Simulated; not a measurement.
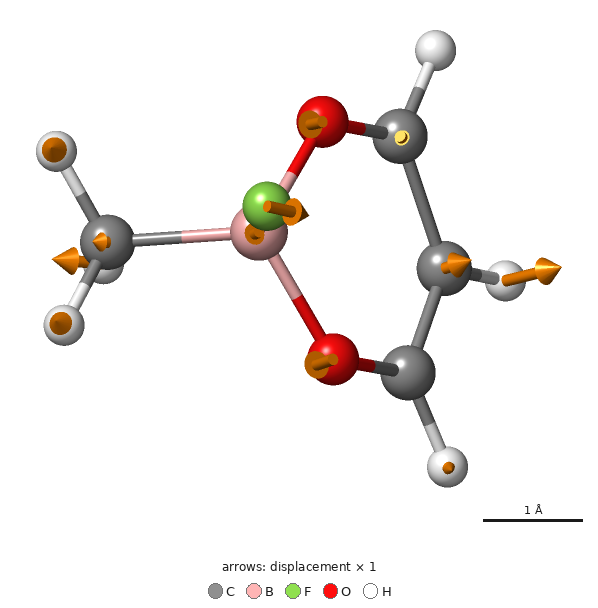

This is a relaxation of C$_{4}$H$_{6}$BFO$_{2}$ (coarse preliminary run). The starting structure is drawn; orange arrows show the displacements, at their true length. The two geometries are superimposed by the best rigid fit.

A ball-and-stick model, seen at a tilt.

The start comes from a force field.

Level of theory: RKS PBE-D4/def2-SVP. Set-up: force threshold 0.03 eV/Å; at most 200 steps.

> What happened in the run?

The largest move after the best rigid fit is that of an H atom, 0.78 Å. Largest moves by element: H 0.78 Å, F 0.60 Å, O 0.60 Å, C 0.35 Å, B 0.25 Å. Among the contacts that change: C–O 1.415 → 1.284 Å, C–C 1.490 → 1.401 Å, C–H 1.178 → 1.109 Å, B–O 1.494 → 1.561 Å. Bond angles that change, for instance: C–B–F 106.4° → 117.7°, B–C–H 105.2° → 112.7°, H–C–H 113.9° → 107.5°. The energy falls by 0.991 eV in 16 accepted moves (18 points after the start). The largest force component goes from 3.8 to 0.0079 eV/Å. The line search rejected the trial steps at points 14, 17 of the run, counted from 0. The forces were under the threshold at step 15 (counted from 0), but the run went on from there.

A run of the calculation behind this (14 atoms in its input) took 37 s of wall time on 4 threads of Arm Neoverse V2. The command was `dft run in.yaml --threads 4 --pin off --events-out ev --progress --plain --max-ram 11315MiB`. The host was shared with other jobs. The program was a development build.
